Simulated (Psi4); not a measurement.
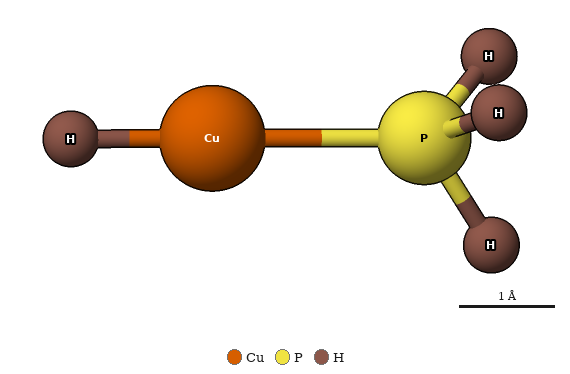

Fig. 1: The structure (ball-and-stick view, seen on its broad side). Sticks mark near contacts. Bond lengths as drawn: Cu–H 1.49 Å, Cu–P 2.23 Å and H–P 1.38 Å.

## CuPH₄: single-point calculation

- system: CuPH₄ (Cu(PH3)H)
- method: SCS(N)-MP2/pcSseg-1, RHF, sfX2C (Psi4 1.11)

The geometry comes from this level: GFN2-xTB.

Input (cuh4p.py)
```python
import psi4

psi4.set_memory('1600 MB')
psi4.set_num_threads(1)
psi4.set_output_file('psi4.out', False)

mol = psi4.geometry("""
0 1
Cu
P 1 2.233463
H 2 1.384145 1 121.4756
H 2 1.384492 3 94.90013 1 131.77115
H 2 1.382879 3 94.95241 4 95.4126
H 1 1.489088 4 157.97361 2 179.41045
""")

psi4.set_options({
    'basis': 'pcSseg-1',
    'reference': 'rhf',
    'scf_type': 'direct',
    'qc_module': 'occ',
    'relativistic': 'x2c',
})

E, wfn = psi4.energy("scs(n)-mp2", molecule=mol, return_wfn=True)
print(f'total energy {E:.8f} hartree = {E * 27.211386:.5f} eV')
```

Command:
```bash
python cuh4p.py
```

The program's output
```
Psi4 1.11 release

Relativistic analytic gradients are not implemented yet, re-routing to finite differences.

   => Loading Basis Set <=

    Name: PCSSEG-1
    Role: ORBITAL
    Keyword: BASIS

         ---------------------------------------------------------
                                   SCF
                              RHF Reference
                        1 Threads,   1525 MiB Core
         ---------------------------------------------------------

  ==> Geometry <==

    Molecular point group: c1
    Full point group: C1

    Geometry (in Angstrom), charge = 0, multiplicity = 1:

       Center              X                  Y                   Z               Mass
    ------------   -----------------  -----------------  -----------------  -----------------
         CU           0.000271600874     0.000113900092    -0.782448734639    62.929597720000
         P            0.000271600874     0.000113900092     1.451014265361    30.973761998420
         H            0.000271600874    -1.180371601235     2.173725384816     1.007825032230
         H           -1.028524547706     0.580775014896     2.172976350575     1.007825032230
         H            1.010877713093     0.590838797758     2.187270817021     1.007825032230
         H           -0.007930978890    -0.001854769086    -2.271512841308     1.007825032230

  Running in c1 symmetry.

  Rotational constants: A =      4.02136  B =      0.13445  C =      0.13445 [cm^-1]
  Rotational constants: A = 120557.23883  B =   4030.81705  C =   4030.79211 [MHz]
  Nuclear repulsion =  148.284573178358386

  Charge       = 0
  Multiplicity = 1
  Electrons    = 48
  Nalpha       = 24
  Nbeta        = 24

  ==> Algorithm <==

  SCF Algorithm Type is DIRECT.
  DIIS enabled.
  MOM disabled.
  Fractional occupation disabled.
  Guess Type is SAD.
  Energy threshold   = 1.00e-08
  Density threshold  = 1.00e-08
  Integral threshold = 1.00e-12

  ==> Primary Basis <==

  Basis Set: PCSSEG-1
    Blend: PCSSEG-1
    Number of shells: 37
    Number of basis functions: 89
    Number of Cartesian functions: 96
    Spherical Harmonics?: true
    Max angular momentum: 3

   => Loading Basis Set <=

    Name: (PCSSEG-1 AUX)
    Role: JKFIT
    Keyword: DF_BASIS_SCF

   => Loading Basis Set <=

    Name: (PCSSEG-1 AUX)
    Role: DECON
    Keyword: BASIS_RELATIVISTIC

  Starting with a DF guess...

  ==> Integral Setup <==

  DFHelper Memory: AOs need 0.029 GiB; user supplied 1.118 GiB.
  SCF_SUBTYPE=INCORE selected. In-core MEM_DF algorithm will be used.
  Using in-core AOs.

  ==> MemDFJK: Density-Fitted J/K Matrices <==

    J tasked:                   Yes
    K tasked:                   Yes
    wK tasked:                   No
    Memory [MiB]:              1144
    Algorithm:                 Core
    Schwarz Cutoff:           1E-12
    Mask sparsity (%):       7.1456
    Fitting Condition:        1E-10

   => Auxiliary Basis Set <=

  Basis Set: (PCSSEG-1 AUX)
    Blend: DEF2-UNIVERSAL-JKFIT
    Number of shells: 120
    Number of basis functions: 464
    Number of Cartesian functions: 612
    Spherical Harmonics?: true
    Max angular momentum: 6

 OEINTS: Using relativistic (X2C) overlap, kinetic, and potential integrals.
         ------------------------------------------------------------
         Spin-Free X2C Integrals at the One-Electron Level (SFX2C-1e)
         ------------------------------------------------------------

  ==> X2C Options <==

    Computational Basis: PCSSEG-1
    X2C Basis: (PCSSEG-1 AUX)
    The X2C Hamiltonian will be computed in the X2C Basis

    Comparing only 89 out of 165 elements of H_Dirac

    The 1-norm of |H_X2C - H_Dirac| is: 253.680010321764

    WARNING: The X2C and Dirac Hamiltonians have substatially different eigenvalues!
             This is probably caused by the recontraction of the basis set.

  Minimum eigenvalue in the overlap matrix is 1.3909931480E-02.
  Reciprocal condition number of the overlap matrix is 3.1155824337E-03.
    Using symmetric orthogonalization.

  ==> Pre-Iterations <==

  SCF Guess: Superposition of Atomic Densities via on-the-fly atomic UHF (no occupation information).

   -------------------------
    Irrep   Nso     Nmo
   -------------------------
     A         89      89
   -------------------------
    Total      89      89
   -------------------------

  ==> Iterations <==

                           Total Energy        Delta E     RMS |[F,P]|

   @DF-RHF iter SAD: -1990.55024108449015   -1.99055e+03   0.00000e+00
   @DF-RHF iter   1: -1991.29159849138227   -7.41357e-01   4.57040e-02 ADIIS/DIIS
   @DF-RHF iter   2: -1953.26102239719376    3.80306e+01   8.63353e-02 ADIIS/DIIS
   @DF-RHF iter   3: -1993.70376160101478   -4.04427e+01   1.89292e-02 ADIIS/DIIS
   @DF-RHF iter   4: -1994.05165322959056   -3.47892e-01   2.39139e-03 ADIIS/DIIS
   @DF-RHF iter   5: -1994.05977307982789   -8.11985e-03   6.88711e-04 ADIIS/DIIS
   @DF-RHF iter   6: -1994.06069891408174   -9.25834e-04   2.36722e-04 ADIIS/DIIS
   @DF-RHF iter   7: -1994.06081085224787   -1.11938e-04   2.07278e-05 DIIS
   @DF-RHF iter   8: -1994.06081287435427   -2.02211e-06   6.55463e-06 DIIS
   @DF-RHF iter   9: -1994.06081343472988   -5.60376e-07   2.78874e-06 DIIS
   @DF-RHF iter  10: -1994.06081350358409   -6.88542e-08   8.13584e-07 DIIS
   @DF-RHF iter  11: -1994.06081351302214   -9.43805e-09   1.82463e-07 DIIS
   @DF-RHF iter  12: -1994.06081351330454   -2.82398e-10   4.24877e-08 DIIS
   @DF-RHF iter  13: -1994.06081351332273   -1.81899e-11   1.74924e-08 DIIS
   @DF-RHF iter  14: -1994.06081351332750   -4.77485e-12   4.04090e-09 DIIS

  DF guess converged.

  ==> DirectJK: Integral-Direct J/K Matrices <==

    J tasked:                  Yes
    K tasked:                  Yes
    wK tasked:                  No
    Integrals threads:           1
    Screening Type:           CSAM
    Screening Cutoff:        1E-12
    Incremental Fock:           No

   @RHF iter  15: -1994.06089269368226   -1.99406e+03   1.71894e-06 DIIS
   @RHF iter  16: -1994.06089269805875   -4.37649e-09   2.00024e-07 DIIS
   @RHF iter  17: -1994.06089269813992   -8.11724e-11   1.91773e-07 DIIS
   @RHF iter  18: -1994.06089269818472   -4.47926e-11   5.35026e-08 DIIS
   @RHF iter  19: -1994.06089269818290    1.81899e-12   8.97774e-09 DIIS
  Energy and wave function converged.

  ==> Post-Iterations <==

    Orbital Energies [Eh]
    ---------------------

    Doubly Occupied:

       1A   -331.693045     2A    -80.231824     3A    -41.578596
       4A    -35.875505     5A    -35.875210     6A    -35.875204
       7A     -7.580237     8A     -5.449716     9A     -5.449710
      10A     -5.449008    11A     -5.095561    12A     -3.374178
      13A     -3.366927    14A     -3.366922    15A     -0.924598
      16A     -0.585320    17A     -0.584919    18A     -0.536635
      19A     -0.482340    20A     -0.482340    21A     -0.477757
      22A     -0.477741    23A     -0.425916    24A     -0.310969

    Virtual:

      25A      0.103066    26A      0.113574    27A      0.113640
      28A      0.187539    29A      0.300610    30A      0.300811
      31A      0.311311    32A      0.390746    33A      0.415160
      34A      0.415514    35A      0.562187    36A      0.658522
      37A      0.659186    38A      0.668482    39A      0.730676
      40A      0.736931    41A      0.737229    42A      0.829672
      43A      0.999469    44A      0.999579    45A      1.073564
      46A      1.075884    47A      1.141717    48A      1.253091
      49A      1.255500    50A      1.641315    51A      2.050618
      52A      2.134076    53A      2.134213    54A      2.322932
      55A      2.323129    56A      2.412307    57A      2.448425
      58A      2.448544    59A      2.705972    60A      2.804110
      61A      2.976012    62A      2.978129    63A      3.331506
      64A      3.331735    65A      3.688762    66A      4.062066
      67A      4.062481    68A      4.195854    69A      4.433551
      70A      4.433610    71A      4.504932    72A      4.505131
      73A      4.735781    74A      5.799468    75A      5.799469
      76A      5.801437    77A      5.801438    78A      5.808195
      79A      5.808199    80A      5.921775    81A     18.762655
      82A     18.762832    83A     18.859977    84A     18.962030
      85A     18.962255    86A     19.165907    87A     85.887519
      88A     85.887631    89A     86.032369

    Final Occupation by Irrep:
              A
    DOCC [    24 ]
    NA   [    24 ]
    NB   [    24 ]

  @RHF Final Energy: -1994.06089269818290

   => Energetics <=

    Nuclear Repulsion Energy =            148.2845731783583858
    One-Electron Energy =               -3073.5905812877062999
    Two-Electron Energy =                 931.2451154111651022
    Total Energy =                      -1994.0608926981831246

Computation Completed

Properties will be evaluated at   0.000000,   0.000000,   0.000000 [a0]

Properties computed using the SCF density matrix

 Multipole Moments:

 ------------------------------------------------------------------------------------
     Multipole            Electronic (a.u.)      Nuclear  (a.u.)        Total (a.u.)
 ------------------------------------------------------------------------------------

 L = 1.  Multiply by 2.5417464519 to convert [e a0] to [Debye]
 Dipole X            :          0.0328926           -0.0252388            0.0076538
 Dipole Y            :          0.0122359           -0.0105843            0.0016516
 Dipole Z            :         -3.6999989            6.3053743            2.6053754
 Magnitude           :                                                    2.6053872

 ------------------------------------------------------------------------------------

	total time  =          5 seconds =       0.08 minutes
   => Loading Basis Set <=

    Name: (PCSSEG-1 AUX)
    Role: DECON
    Keyword: BASIS_RELATIVISTIC

 MINTS: Wrapper to libmints.

   Calculation information:
      Number of threads:                 1
      Number of atoms:                   6
      Number of AO shells:              37
      Number of SO shells:              37
      Number of primitives:             77
      Number of atomic orbitals:        96
      Number of basis functions:        89

      Number of irreps:                  1
      Integral cutoff                 1.00e-12
      Number of functions per irrep: [  89 ]

 OEINTS: Overlap, kinetic, potential, dipole, and quadrupole integrals
         stored in file 35.

      Computing two-electron integrals...done
      Computed 3648975 non-zero two-electron integrals.
        Stored in file 33.

  Module OCC Options:
  ----------------------------------------------------------------------------
  ACTIVE                        => (empty)
  BASIS_RELATIVISTIC            => (empty)
  BENCH                         => (empty)
  CACHELEVEL                    => (empty)
  CCL_ENERGY                    => (empty)
  CC_MAXITER                    => (empty)
  CC_TYPE                       => (empty)
  CEPA_OS_SCALE                 => (empty)
  CEPA_SOS_SCALE                => (empty)
  CEPA_SS_SCALE                 => (empty)
  CEPA_TYPE                     => (empty)
  CI_TYPE                       => (empty)
  CUBEPROP_BASIS_FUNCTIONS      => (empty)
  CUBEPROP_FILEPATH             => (empty)
  CUBEPROP_ISOCONTOUR_THRESHOLD => (empty)
  CUBEPROP_ORBITALS             => (empty)
  CUBEPROP_TASKS                => (empty)
  CUBIC_BASIS_TOLERANCE         => (empty)
  CUBIC_BLOCK_MAX_POINTS        => (empty)
  CUBIC_GRID_OVERAGE            => (empty)
  CUBIC_GRID_SPACING            => (empty)
  CUTOFF                        => (empty)
  DDX                           => (empty)
  DEBUG                         => (empty)
  DERTYPE                       => (empty)
  DF_BASIS_CC                   => (empty)
  DIE_IF_NOT_CONVERGED          => (empty)
  DIIS_MAX_VECS                 => (empty)
  DIIS_MIN_VECS                 => (empty)
  DKH_ORDER                     => (empty)
  DOCC                          => (empty)
  DO_DIIS                       => (empty)
  DO_LEVEL_SHIFT                => (empty)
  DO_SCS                        => (empty)
  DO_SOS                        => (empty)
  E3_SCALE                      => (empty)
  EA_POLES                      => (empty)
  EKT_EA                        => (empty)
  EKT_IP                        => (empty)
  EP_EA_POLES                   => (empty)
  EP_IP_POLES                   => (empty)
  EP_MAXITER                    => (empty)
  EXTERNAL_POTENTIAL_SYMMETRY   => (empty)
  E_CONVERGENCE                 => 1e-06           !
  FREEZE_CORE                   => (empty)
  FREEZE_CORE_POLICY            => (empty)
  FROZEN_DOCC                   => (empty)
  FROZEN_UOCC                   => (empty)
  INTEGRAL_PACKAGE              => (empty)
  IP_POLES                      => (empty)
  LEVEL_SHIFT                   => (empty)
  LITERAL_CFOUR                 => (empty)
  LS_THC_BASIS_TOLERANCE        => (empty)
  LS_THC_DF                     => (empty)
  LS_THC_PRUNING_SCHEME         => (empty)
  LS_THC_RADIAL_POINTS          => (empty)
  LS_THC_SPHERICAL_POINTS       => (empty)
  LS_THC_S_EPSILON              => (empty)
  LS_THC_WEIGHTS_TOLERANCE      => (empty)
  MAT_NUM_COLUMN_PRINT          => (empty)
  MAX_MOGRAD_CONVERGENCE        => (empty)
  MAX_RADIAL_MOMENT             => (empty)
  MBIS_D_CONVERGENCE            => (empty)
  MBIS_MAXITER                  => (empty)
  MBIS_PRUNING_SCHEME           => (empty)
  MBIS_RADIAL_POINTS            => (empty)
  MBIS_SPHERICAL_POINTS         => (empty)
  MOGRAD_DAMPING                => (empty)
  MOLDEN_WITH_VIRTUAL           => (empty)
  MO_MAXITER                    => (empty)
  MO_READ                       => (empty)
  MO_STEP_MAX                   => (empty)
  MO_WRITE                      => (empty)
  MP2_OS_SCALE                  => (empty)
  MP2_SOS_SCALE                 => (empty)
  MP2_SOS_SCALE2                => (empty)
  MP2_SS_SCALE                  => (empty)
  MP2_TYPE                      => (empty)
  MP_TYPE                       => (empty)
  NAT_ORBS                      => (empty)
  NUM_FROZEN_DOCC               => (empty)
  NUM_FROZEN_UOCC               => (empty)
  NUM_GPUS                      => (empty)
  OCC_ORBS_PRINT                => (empty)
  OEPROP                        => (empty)
  OPT_METHOD                    => (empty)
  ORBITAL_OPTIMIZER_PACKAGE     => (empty)
  ORB_OPT                       => FALSE           !
  ORB_RESP_SOLVER               => (empty)
  ORTH_TYPE                     => (empty)
  OS_SCALE                      => (empty)
  PARENT_SYMMETRY               => (empty)
  PCG_BETA_TYPE                 => (empty)
  PCG_CONVERGENCE               => (empty)
  PCG_MAXITER                   => (empty)
  PCM                           => (empty)
  PE                            => (empty)
  PRINT                         => (empty)
  PRINT_NOONS                   => (empty)
  PROPERTIES                    => (empty)
  PROPERTIES_ORIGIN             => (empty)
  PUREAM                        => (empty)
  QC_MODULE                     => OCC             !
  RAS1                          => (empty)
  RAS2                          => (empty)
  RAS3                          => (empty)
  RAS4                          => (empty)
  RELATIVISTIC                  => X2C             !
  RELAXED                       => (empty)
  REMP_A                        => (empty)
  RESTRICTED_DOCC               => (empty)
  RESTRICTED_UOCC               => (empty)
  RMS_MOGRAD_CONVERGENCE        => (empty)
  R_CONVERGENCE                 => (empty)
  SCF_TYPE                      => DIRECT          !
  SCREENING                     => (empty)
  SCS_TYPE                      => (empty)
  SOCC                          => (empty)
  SOS_TYPE                      => (empty)
  SPIN_SCALE_TYPE               => SCSN            !
  SS_SCALE                      => (empty)
  SYMMETRIZE                    => (empty)
  TPDM_ABCD_TYPE                => (empty)
  WFN                           => (empty)
  WFN_TYPE                      => OMP2            !
  WRITER_FILE_LABEL             => (empty)
  ZORA_BASIS_TOLERANCE          => (empty)
  ZORA_NR_DEBUG                 => (empty)
  ZORA_PRUNING_SCHEME           => (empty)
  ZORA_RADIAL_POINTS            => (empty)
  ZORA_SPHERICAL_POINTS         => (empty)

 ==============================================================================
 ==============================================================================
 ==============================================================================

                             MP2

 ==============================================================================
 ==============================================================================
 ==============================================================================

	MO spaces per irreps...

	IRREP   FC    OCC   VIR  FV
	==============================
	   A     0    24    65    0
	==============================

	Memory is   1600 MB
	Cost of iabc is     48 MB
	Cost of abcd is    136 MB
	Switching to the incore algorithm for iabc..
	Switching to the incore algorithm for abcd..

	Computing MP2 energy using SCF MOs (Canonical MP2)...
	==============================================================================
	Nuclear Repulsion Energy (a.u.)    :   148.28457317835839
	SCF Energy (a.u.)                  : -1994.06089269818290
	REF Energy (a.u.)                  : -1994.06089269818290
	Alpha-Alpha Contribution (a.u.)    :    -0.16510874652467
	Alpha-Beta Contribution (a.u.)     :    -0.69953532272763
	Beta-Beta Contribution (a.u.)      :    -0.16510874652467
	Scaled_SS Correlation Energy (a.u.):    -0.11007249768311
	Scaled_OS Correlation Energy (a.u.):    -0.83944238727316
	SCS-MP2 Total Energy (a.u.)        : -1995.01040758313934
	SOS-MP2 Total Energy (a.u.)        : -1994.90033508545616
	SCSN-MP2 Total Energy (a.u.)       : -1994.64207548594982
	SCS-MP2-VDW Total Energy (a.u.)    : -1995.12140665779907
	SOS-PI-MP2 Total Energy (a.u.)     : -1995.04024215000163
	MP2 Correlation Energy (a.u.)      :    -1.02975281577697
	MP2 Total Energy (a.u.)            : -1995.09064551395977
	==============================================================================

	total time  =          2 seconds =       0.03 minutes
```

Standard output
```
total energy -1994.64207549 hartree = -54276.97545 eV
```

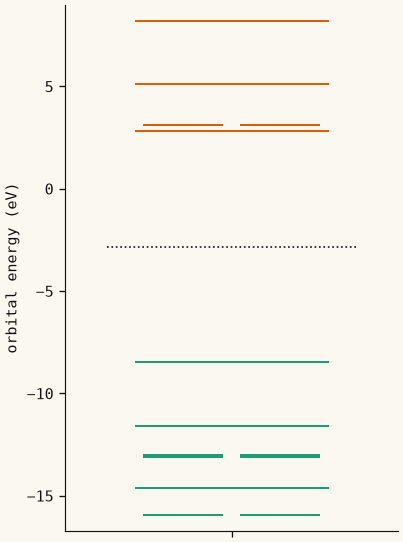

Fig. 2: Orbital energies near the frontier (SCF reference); the dotted line parts filled from empty levels, and levels within 0.02 eV of each other stand side by side. Highest filled −8.46 eV, lowest empty 2.80 eV, 11.26 eV apart.

Results in brief

| quantity | value |
| --- | --- |
| outcome | converged |
| total energy | −1994.642075 hartree |
| SCF energy | −1994.060893 hartree |
| MP2 energy | −1995.090646 hartree |
| correlation energy | −0.581183 hartree |
| basis functions | 89 |
| HOMO of the SCF reference | −8.46 eV |
| LUMO of the SCF reference | 2.80 eV |
| hardware | 1 thread of AMD EPYC (Zen 3), 64 GiB of memory available, shared host |
| wall time | 9.9 s |
| peak memory | 0.49 GiB |

Notes

Settings chosen away from the usual ones: qc_module set to occ.
